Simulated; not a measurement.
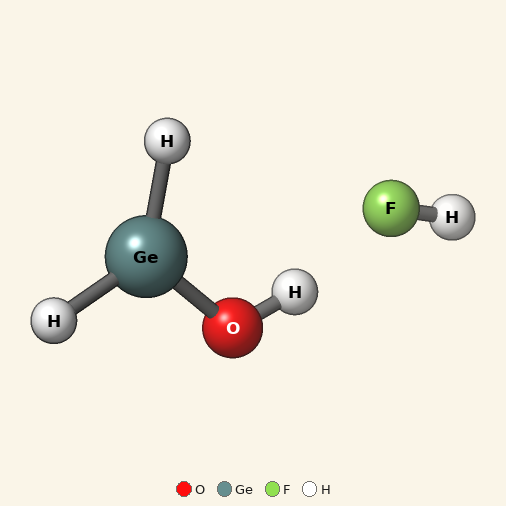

Charge +1, singlet. Computed geometry: PBE0-D4/def2-TZVP optimisation. No frequency run is at hand to confirm it as a minimum. Level of theory: RKS PBE0-D4/def2-TZVPP.

**Give the dispersion correction at this level.**

−5.3 kJ/mol.

**Estimate the HOMO energy (Kohn–Sham orbital).**

−15.91 eV.

**Estimate the HOMO–LUMO gap.**

7.39 eV.

The PBE0-D4/def2-TZVPP run behind this (7 atoms in its input) took 0.75 s of wall time on 2 threads of AMD EPYC 9B45. The host was shared, so the time is rough. The program was a development build.
